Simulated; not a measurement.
**Molecular dynamics, with input and output: SiNH3Cl2O (part 2 of 2)**

Continued. System: SiNH3Cl2O. Method: RKS PBE-D4/def2-SVP. One setting was made poor on purpose. It belongs to a series of runs on one base structure; here: dynamics from the start.

Geometry of the input (Å):
```
Si -0.0905  -0.0136  0.1125
N  0.0264  -0.1001  1.8264
H  -0.8200  0.0558  2.3813
H  0.8403  0.3279  2.2749
Cl 1.8583  -0.1354  -0.5823
Cl -0.9371  1.7141  -0.6489
O  -1.0634  -1.2196  -0.4850
H  -0.8458  -2.0986  -0.1239
```

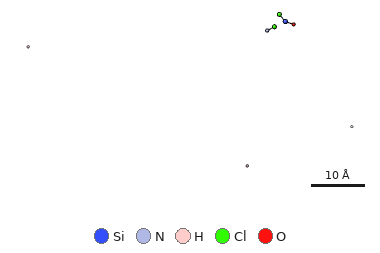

Figure 1. The geometry at step 23 of the log (ball-and-stick view, seen at a tilt).

**Trajectory as extended XYZ, continued**
```
8
Properties=species:S:1:pos:R:3:forces:R:3 step=7 time_fs=21.0 energy=-36461.09092 temperature=140219.2
Si   -0.0896   -0.0913   -0.0037  -16.6649  -2.1890 -32.3483
N     0.4415    0.0594    1.1773   15.8208   3.5403  32.0518
H    -7.2010   -4.0695    6.4941    0.0000   0.0001   0.0000
H     3.6693    4.4090    8.9293   -0.0001  -0.0001  -0.0003
Cl    1.8750   -0.1702   -0.6338    0.7169  -0.1662   0.3938
Cl   -0.9601    1.7779   -0.6320   -0.0327  -0.9036  -0.1961
O    -1.0882   -1.3309   -0.5419   -7.3582  23.3998 -22.1020
H    -0.9079   -1.8250   -0.0493    7.5182 -23.6813  22.2011
8
Properties=species:S:1:pos:R:3:forces:R:3 step=8 time_fs=24.0 energy=-36463.47253 temperature=153257.9
Si   -0.1593   -0.1016   -0.1742   -4.2865   1.2542  -4.6131
N     0.6311    0.0636    1.1781    4.3585   0.2324   4.5449
H    -9.1422   -5.2104    7.7483    0.0001   0.0001  -0.0002
H     5.0790    6.2143   11.9734    0.0000   0.0000  -0.0001
Cl    1.8818   -0.1785   -0.6417    0.8271   0.2011   0.8188
Cl   -0.9699    1.7828   -0.6421    0.1744  -0.1256  -0.1722
O    -1.1073   -1.2248   -0.6493   -1.0218  -1.7123  -0.4267
H    -0.2205   -3.5329    1.6237   -0.0517   0.1503  -0.1516
8
Properties=species:S:1:pos:R:3:forces:R:3 step=10 time_fs=30.0 energy=-36462.52162 temperature=121139.2
Si   -0.2897   -0.0894   -0.5013    7.8597   9.0090   6.1883
N     1.0009    0.0611    1.2055   -0.9519  -0.4692  -3.5986
H   -12.7069   -7.3119   10.1000    0.0000   0.0000  -0.0001
H     7.6679    9.5424   17.4733    0.0000   0.0000   0.0000
Cl    1.9044   -0.1768   -0.6509    0.2570   0.2381   1.1368
Cl   -0.9872    1.8094   -0.6642    0.2725   0.9033  -0.1437
O    -1.1722   -1.0949   -0.8806   -7.4371  -9.6816  -3.5823
H     1.0480   -6.6105    4.6423   -0.0003   0.0004  -0.0004
8
Properties=species:S:1:pos:R:3:forces:R:3 step=12 time_fs=36.0 energy=-36462.47786 temperature=92625.3
Si   -0.3439   -0.0081   -0.7258    0.2816  -1.8264   2.1688
N     1.3106    0.0522    1.1553   -1.4703  -0.2496  -2.4934
H   -15.9192   -9.1377   12.1699    0.0000   0.0000   0.0000
H    10.0585   12.4901   22.2979    0.0000   0.0000   0.0000
Cl    1.9266   -0.1597   -0.6509   -0.0088   0.1726   0.3710
Cl   -1.0078    1.8511   -0.6814    0.0243   1.6709  -0.1100
O    -1.3426   -1.1333   -1.1589    1.1733   0.2325   0.0636
H     2.1850   -9.3072    7.2585    0.0000   0.0000   0.0000
8
Properties=species:S:1:pos:R:3:forces:R:3 step=13 time_fs=39.0 energy=-36461.93109 temperature=82046.8
Si   -0.3666    0.0221   -0.8152   -1.4377  -4.2114   0.8766
N     1.4437    0.0449    1.0886   -1.6480  -0.1245  -1.4753
H   -17.3752   -9.9645   13.0838    0.0000   0.0000   0.0000
H    11.1780   13.8476   24.4621    0.0000   0.0000   0.0000
Cl    1.9347   -0.1489   -0.6519   -0.0833   0.1200  -0.3981
Cl   -1.0178    1.8761   -0.6920    0.0154   1.6347  -0.0322
O    -1.4212   -1.1642   -1.2917    3.1536   2.5812   1.0290
H     2.6783  -10.5193    8.4511    0.0000   0.0000   0.0000
8
Properties=species:S:1:pos:R:3:forces:R:3 step=15 time_fs=45.0 energy=-36461.14558 temperature=64681.8
Si   -0.4406    0.0459   -0.9751   -2.5147  -4.5287  -3.0108
N     1.6673    0.0268    0.9386    0.2291   0.0646   0.7209
H   -20.0763  -11.4548   14.7837    0.0000   0.0000   0.0000
H    13.2369   16.2824   28.3623    0.0000   0.0000   0.0000
Cl    1.9535   -0.1181   -0.6598   -1.1435   0.0757  -0.3074
Cl   -1.0380    1.9275   -0.7138    0.0167   1.0265   0.5564
O    -1.5271   -1.1739   -1.5172    3.4123   3.3617   2.0411
H     3.6345  -12.7031   10.7316    0.0000   0.0001  -0.0001
8
Properties=species:S:1:pos:R:3:forces:R:3 step=17 time_fs=51.0 energy=-36461.78681 temperature=52601.6
Si   -0.5402    0.0209   -1.1606   -1.6301  -1.5559  -2.0490
N     1.8696    0.0276    0.8303    0.8722   0.3765   3.9436
H   -22.6520  -12.7708   16.3732    0.0000   0.0000   0.0000
H    15.0535   18.4021   31.7422    0.0000   0.0000   0.0000
Cl    1.9693   -0.0968   -0.6606   -0.7997  -0.3003  -3.0988
Cl   -1.0595    1.9796   -0.7369    0.0917   0.0128   0.2622
O    -1.5710   -1.1008   -1.6767    1.4659   1.4669   0.9421
H     4.5118  -14.6225   12.7936    0.0000   0.0001  -0.0001
8
Properties=species:S:1:pos:R:3:forces:R:3 step=18 time_fs=54.0 energy=-36461.91410 temperature=47443.6
Si   -0.5959   -0.0008   -1.2518    1.4459   2.2616   0.0903
N     1.9732    0.0371    0.8164    0.7885   0.4264   4.1707
H   -23.8550  -13.3776   17.0858    0.0000   0.0000   0.0000
H    15.8713   19.3762   33.3070    0.0000   0.0000   0.0000
Cl    1.9763   -0.0901   -0.6668   -0.9087  -0.3943  -3.6562
Cl   -1.0724    2.0048   -0.7462    0.1775  -0.5785   0.0230
O    -1.5750   -1.0452   -1.7341   -1.5031  -1.7152  -0.6277
H     4.9273  -15.5009   13.7764    0.0000   0.0000  -0.0001
8
Properties=species:S:1:pos:R:3:forces:R:3 step=20 time_fs=60.0 energy=-36461.60113 temperature=36482.7
Si   -0.6847   -0.0097   -1.4035    6.4230   7.9301   3.2744
N     2.1779    0.0701    0.8451    0.2769   0.1026   0.4656
H   -26.0066  -14.4510   18.3441    0.0000   0.0000   0.0000
H    17.3743   21.0973   36.2071    0.0000   0.0000   0.0000
Cl    1.9859   -0.0888   -0.7042   -0.6154  -0.1335  -0.4287
Cl   -1.1064    2.0532   -0.7555    0.2329  -1.2328  -0.3400
O    -1.6205   -0.9824   -1.8417   -6.3174  -6.6665  -2.9712
H     5.6931  -17.1068   15.6532    0.0000   0.0000   0.0000
8
Properties=species:S:1:pos:R:3:forces:R:3 step=22 time_fs=66.0 energy=-36462.00994 temperature=30146.6
Si   -0.6845    0.0590   -1.4955   -1.4432  -0.2070  -0.0680
N     2.3486    0.1035    0.8923   -0.4907  -0.2176  -2.2016
H   -27.9557  -15.3882   19.4905    0.0000   0.0000   0.0000
H    18.6172   22.5229   38.9312    0.0000   0.0000   0.0000
Cl    1.9945   -0.0904   -0.7425    0.1714   0.1694   2.0746
Cl   -1.1237    2.0774   -0.7568    0.2223  -1.2160  -0.4440
O    -1.7688   -1.0245   -1.9755    1.5402   1.4712   0.6390
H     6.3515  -18.5296   17.3251    0.0000   0.0000   0.0000
8
Properties=species:S:1:pos:R:3:forces:R:3 step=23 time_fs=69.0 energy=-36461.60011 temperature=26875.6
Si   -0.6781    0.0991   -1.5336   -3.2285  -1.9855  -0.7476
N     2.4174    0.1212    0.8914   -0.6828  -0.2715  -2.4533
H   -28.8768  -15.8618   20.0201    0.0000   0.0000   0.0000
H    19.1733   23.1791   40.2039    0.0000   0.0000   0.0000
Cl    2.0054   -0.0901   -0.7476    0.3829   0.2227   2.2905
Cl   -1.1269    2.0927   -0.7544    0.2099  -1.1856  -0.4737
O    -1.8427   -1.0433   -2.0324    3.3185   3.2198   1.3841
H     6.6669  -19.1527   18.0764    0.0000   0.0000   0.0000
8
Properties=species:S:1:pos:R:3:forces:R:3 step=25 time_fs=75.0 energy=-36461.35191 temperature=21989.8
Si   -0.6880    0.1526   -1.6104   -3.8172  -2.4458  -0.7251
N     2.5496    0.1424    0.8347   -0.7669  -0.2093  -1.8120
H   -30.6167  -16.7861   21.0001    0.0000   0.0000   0.0000
H    20.1893   24.4545   42.4977    0.0000   0.0000   0.0000
Cl    2.0328   -0.0861   -0.7313    0.4853   0.1498   1.5717
Cl   -1.1447    2.1214   -0.7548    0.2045  -1.2046  -0.5614
O    -1.9091   -1.0145   -2.1045    3.8943   3.7098   1.5268
H     7.2462  -20.2455   19.4606    0.0000   0.0000   0.0000
8
Properties=species:S:1:pos:R:3:forces:R:3 step=27 time_fs=81.0 energy=-36461.81199 temperature=17595.9
Si   -0.7278    0.1601   -1.6969   -2.5282  -0.8875   0.2043
N     2.6357    0.1571    0.7469   -0.2196   0.0969   0.1775
H   -32.2272  -17.6844   21.9928    0.0000   0.0000   0.0000
H    21.1348   25.5031   44.5117    0.0000   0.0000   0.0000
Cl    2.0610   -0.0764   -0.7063   -0.0812  -0.1759  -0.5119
Cl   -1.1674    2.1366   -0.7608    0.2435  -1.3061  -0.6938
O    -1.9087   -0.9134   -2.1260    2.5855   2.2726   0.8240
H     7.7247  -21.2353   20.6822    0.0000   0.0000   0.0000
8
Properties=species:S:1:pos:R:3:forces:R:3 step=28 time_fs=84.0 energy=-36461.86873 temperature=16075.2
Si   -0.7533    0.1574   -1.7432   -0.3987   1.1789   1.1538
N     2.6735    0.1611    0.7007    0.3704   0.3540   1.7047
H   -32.9564  -18.1081   22.4808    0.0000   0.0000   0.0000
H    21.6051   25.9552   45.4430    0.0000   0.0000   0.0000
Cl    2.0749   -0.0683   -0.6946   -0.6791  -0.4426  -2.0851
Cl   -1.1794    2.1429   -0.7688    0.2712  -1.3275  -0.7477
O    -1.8958   -0.8449   -2.1211    0.4362   0.2372  -0.0257
H     7.9469  -21.6875   21.2174    0.0000   0.0000   0.0000
8
Properties=species:S:1:pos:R:3:forces:R:3 step=30 time_fs=90.0 energy=-36461.34153 temperature=12739.6
Si   -0.7879    0.1733   -1.8154    4.6257   5.4563   2.7466
N     2.7665    0.1575    0.6406    1.2143   0.6395   3.3322
H   -34.2545  -18.8508   23.3542    0.0000   0.0000   0.0000
H    22.4712   26.7505   47.1958    0.0000   0.0000   0.0000
Cl    2.0982   -0.0614   -0.6821   -1.5009  -0.7406  -3.7583
Cl   -1.1973    2.1579   -0.7833    0.3214  -1.2740  -0.7895
O    -1.8934   -0.7274   -2.1157   -4.6605  -4.0811  -1.5310
H     8.3455  -22.5622   22.1677    0.0000   0.0000   0.0000
8
Properties=species:S:1:pos:R:3:forces:R:3 step=32 time_fs=96.0 energy=-36461.74851 temperature=10539.0
Si   -0.7800    0.2482   -1.8549    0.8717   2.2765   1.6180
N     2.8987    0.1507    0.6535   -0.1693   0.1807   0.4826
H   -35.3711  -19.4877   24.1091    0.0000   0.0000   0.0000
H    23.2407   27.4562   48.8967    0.0000   0.0000   0.0000
Cl    2.1216   -0.0610   -0.7006   -0.0754  -0.2814  -0.8825
Cl   -1.2156    2.1711   -0.8092    0.3647  -1.0486  -0.7092
O    -1.9744   -0.6701   -2.1188   -0.9917  -1.1273  -0.5088
H     8.7479  -23.3498   22.9847    0.0000   0.0000   0.0000
8
Properties=species:S:1:pos:R:3:forces:R:3 step=33 time_fs=99.0 energy=-36461.74756 temperature=10177.6
Si   -0.7719    0.2916   -1.8609   -1.4548   0.2913   0.9723
N     2.9669    0.1477    0.6707   -0.9123  -0.0205  -0.8500
H   -35.8596  -19.7817   24.4780    0.0000   0.0000   0.0000
H    23.6298   27.7615   49.6903    0.0000   0.0000   0.0000
Cl    2.1367   -0.0604   -0.7178    0.6688  -0.0721   0.4738
Cl   -1.2269    2.1713   -0.8246    0.3547  -0.8408  -0.5996
O    -2.0284   -0.6559   -2.1243    1.3435   0.6421   0.0035
H     8.9368  -23.6846   23.3877    0.0000   0.0000   0.0000
8
Properties=species:S:1:pos:R:3:forces:R:3 step=35 time_fs=105.0 energy=-36461.46011 temperature=7718.4
Si   -0.7756    0.3646   -1.8759   -2.9482  -1.7926   0.1349
N     3.0648    0.1447    0.6818   -1.5804  -0.1664  -1.9308
H   -36.7480  -20.3715   25.1828    0.0000   0.0000   0.0000
H    24.3667   28.2743   51.1946    0.0000   0.0000   0.0000
Cl    2.1585   -0.0601   -0.7433    1.3181   0.0887   1.5792
Cl   -1.2442    2.1460   -0.8597    0.1866  -0.0517  -0.1636
O    -2.0899   -0.6279   -2.1554    3.0238   1.9221   0.3803
H     9.3173  -24.1941   24.1889    0.0000   0.0000   0.0000
8
Properties=species:S:1:pos:R:3:forces:R:3 step=37 time_fs=111.0 energy=-36461.52597 temperature=5797.2
Si   -0.8058    0.4189   -1.8847   -2.0577  -2.3873  -0.4264
N     3.1137    0.1204    0.6414   -1.5565  -0.1011  -1.7958
H   -37.4920  -20.9474   25.7691    0.0000   0.0000   0.0000
H    25.1113   28.7329   52.5325    0.0000   0.0000   0.0000
Cl    2.1821   -0.0484   -0.7642    1.2686   0.0338   1.4363
Cl   -1.2404    2.1310   -0.8901   -0.0664   1.0384   0.4663
O    -2.0928   -0.5460   -2.2099    2.4119   1.4162   0.3195
H     9.6480  -24.5586   24.8178    0.0000   0.0000   0.0000
8
Properties=species:S:1:pos:R:3:forces:R:3 step=38 time_fs=114.0 energy=-36461.62612 temperature=5807.9
Si   -0.8308    0.4340   -1.8876   -0.6521  -1.7606  -0.3123
N     3.1268    0.1062    0.6180   -1.4324  -0.0494  -1.5636
H   -37.8094  -21.1913   26.0649    0.0000   0.0000   0.0000
H    25.4716   28.9325   53.1477    0.0000   0.0000   0.0000
Cl    2.1956   -0.0376   -0.7721    1.1312  -0.0130   1.1950
Cl   -1.2362    2.1289   -0.8946   -0.1304   1.4470   0.7067
O    -2.0765   -0.4930   -2.2280    1.0838   0.3759  -0.0258
H     9.8135  -24.7499   25.0823    0.0000   0.0000   0.0000
8
Properties=species:S:1:pos:R:3:forces:R:3 step=40 time_fs=120.0 energy=-36461.52401 temperature=4696.0
Si   -0.8862    0.4602   -1.9003    3.5835   1.0298   0.7796
N     3.1368    0.0783    0.5643   -0.8416   0.0618  -0.6201
H   -38.3893  -21.6219   26.6121    0.0000   0.0000   0.0000
H    26.1970   29.2565   54.3532    0.0000   0.0000   0.0000
Cl    2.2253   -0.0184   -0.7801    0.5172  -0.1118   0.2396
Cl   -1.2313    2.1442   -0.8951   -0.1472   1.7864   0.9222
O    -2.0478   -0.3981   -2.2569   -3.1120  -2.7661  -1.3212
H    10.0358  -25.1311   25.6022    0.0000   0.0000   0.0000
```

Run time: the PBE-D4/def2-SVP dynamics run behind this (8 atoms in its input) took 4 min on 2 threads of Arm Neoverse V1, with a peak memory of 0.19 GiB. The command was `dft run input.yaml --threads 2 --pin off --max-ram 3072MiB --backend cpu --events-out ev --progress --plain --runs-dir out`. The host was shared, and the program was a development build.
